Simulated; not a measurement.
A series of calculations on C₂H₄FNO

### Relaxation

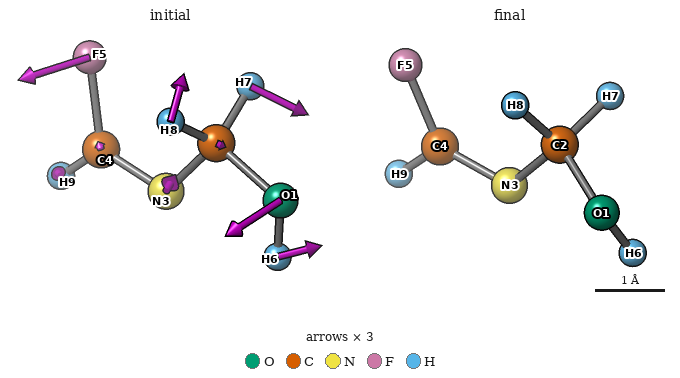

The structure of C$_{2}$H$_{4}$FNO before (left) and after (right) a relaxation, at one scale. The purple arrows give the displacements, 3 times their true length.

The picture is a ball-and-stick view, seen from a free direction.

The run was meant to prepare an end point of a later path (torsion) calculation, from a guessed geometry; whether the relaxed structure still is that end point isn't judged here.

Theory: RKS PBE/cc-pVDZ.

The input:
```yaml
crystal:
  periodic: [false, false, false]
  atoms:
    - { symbol: O, position_ang: [-0.4177, 0.5999, 1.8821] }
    - { symbol: C, position_ang: [-0.5179, 0.03, 0.5959] }
    - { symbol: "N", position_ang: [0.6751, 0.2621, -0.1697] }
    - { symbol: C, position_ang: [0.7626, -0.2766, -1.3234] }
    - { symbol: F, position_ang: [-0.3795, -0.9877, -1.7456] }
    - { symbol: H, position_ang: [0.4123, 1.0781, 1.8761] }
    - { symbol: H, position_ang: [-1.3548, 0.45, 0.0756] }
    - { symbol: H, position_ang: [-0.6429, -1.0206, 0.7525] }
    - { symbol: H, position_ang: [1.5514, -0.1816, -1.9608] }
basis:
  gaussian: { orbitals: cc-pVDZ }
hamiltonian:
  xc: pbe
relax:
  f_tol: 0.015
  max_steps: 40
```

Run as
```bash
dft run input.yaml --threads 1 --pin off --max-ram 2048MiB --backend cpu --events-out ev --progress --plain --runs-dir out
```

Describe what moved and what it gained.

Answer. The largest move after the best rigid fit is that of F5, 0.38 Å. By element the largest moves are F 0.38 Å, O 0.36 Å, H 0.32 Å, N 0.14 Å, C 0.06 Å. Near-neighbour distances that change, for instance: C4–H9 1.019 → 1.104 Å, C2–H7 1.071 → 1.120 Å, C2–H8 1.070 → 1.111 Å, C4–F5 1.410 → 1.370 Å. Bond angles that change, for instance: N3–C4–F5 115.3° → 124.9°, F5–C4–H9 119.1° → 111.0°, H7–C2–H8 111.4° → 107.7°. Among other motions, groups turn about O1–C2 by about 45°, C2–N3 by about 25°. The energy falls by 10.3 kcal/mol in 14 accepted moves (18 points after the start). Largest force component: 4.6 eV/Å at the start, 0.0041 eV/Å at the end. The line search rejected the trial steps at points 7, 9, 15, 17 of the run, counted from 0. The forces were under the threshold at step 16 (counted from 0), but the run went on from there. Cost: 57 s on 1 thread of Arm Neoverse V1 (shared host), peak memory 0.14 GiB.

### Relaxation

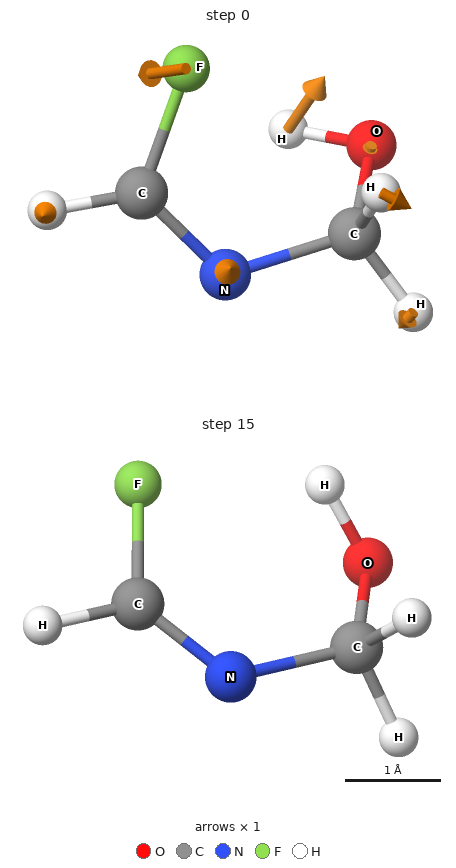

The structure of C₂H₄FNO before (top) and after (bottom) a relaxation, at one scale. The orange arrows give the displacements, at their true length.

A ball-and-stick model, seen at a tilt.

The run was meant to prepare an end point of a later path (torsion) calculation, from a guessed geometry; whether the relaxed structure still is that end point isn't judged here.

Method: RKS PBE/cc-pVDZ. (no spin polarisation; force threshold 0.015 eV/Å; at most 40 steps)

### Summarise the run.

The atom that moves furthest after the best rigid fit is the F atom (0.92 Å). By element the largest moves are F 0.92 Å, H 0.85 Å, N 0.39 Å, O 0.13 Å, C 0.07 Å. Near-neighbour distances that change, for instance: C–H 1.019 → 1.103 Å, C–H 1.071 → 1.121 Å, C–N 1.276 → 1.255 Å, C–N 1.436 → 1.457 Å. Among the angles between lasting bonds that change: N–C–F 115.3° → 126.1°, F–C–H 119.1° → 109.5°, O–C–N 111.2° → 118.4°. Among other motions, groups turn about C–O by about 50°, C–N by about 40°. After 13 accepted moves (15 points after the start) the energy has fallen by 16.7 kcal/mol. Largest force component: 4.6 eV/Å at the start, 0.012 eV/Å at the end. The line search rejected the trial steps at points 7, 12 of the run, counted from 0.

### Path

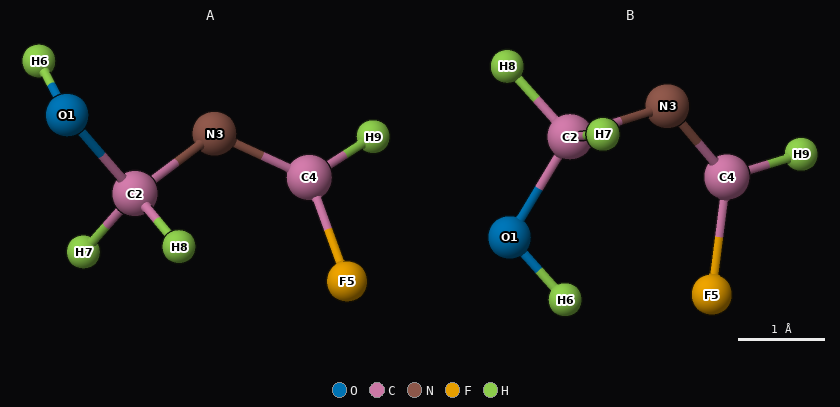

The two relaxed end points of a path for C2H4FNO. A ball-and-stick model, seen at a tilt.

Method: RKS PBE/cc-pVDZ.

Settings: 7 movable images; climbing image; force threshold 0.03 eV/Å; iteration limit 58.

Start:
```xyz
9

O    -0.1713    0.3500    1.9637
C    -0.5247    0.0743    0.6298
N     0.6021    0.3347   -0.2641
C     0.7309   -0.3108   -1.3378
F    -0.1319   -1.2805   -1.7772
H     0.2556    1.2312    1.9470
H    -1.3757    0.7068    0.2678
H    -0.8563   -0.9857    0.6052
H     1.5599   -0.1665   -2.0518
```

End:
```xyz
9

O     0.1154    0.2432    1.5674
C    -0.8432   -0.1068    0.5953
N    -0.3757   -0.5797   -0.7014
C     0.7294   -0.2679   -1.2079
F     1.6817    0.5717   -0.6429
H     0.7004    0.9142    1.1617
H    -1.5617    0.7215    0.3616
H    -1.4400   -0.9274    1.0427
H     1.0822   -0.6153   -2.1936
```

> Predict the minimum-energy path and its barrier.

The highest point, image 5, lies 2.92 kcal/mol above the start and 3.06 kcal/mol above the end; the end is at −0.15 kcal/mol relative to the start. The motion is a rotation about the C2–N3 bond by about 185°. No bond forms or breaks between the ends. Among the angles between lasting bonds that change up to the highest image: N3–C2–H8 112.7° → 106.9°, N3–C2–H7 106.7° → 110.8°. The band converged in 19 iterations, with a climbing image at the top. At the top, the vibrational analysis gives one imaginary mode (90i cm⁻¹), as a transition state must have.

Energies of the converged images:

```tsv
image	path (Å)	E (kcal/mol)
0	0.00	0.00
1	0.62	0.23
2	1.25	0.59
3	1.87	1.24
4	2.49	2.26
5	3.12	2.92
6	3.68	2.10
7	4.24	0.51
8	4.80	-0.15
```

The geometry at the top of the path:

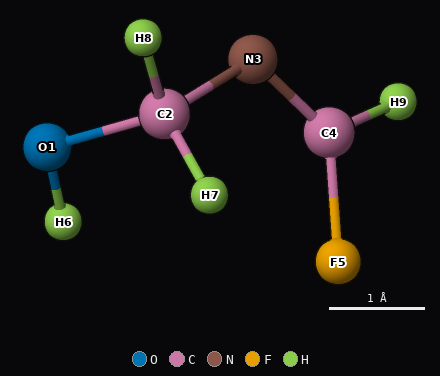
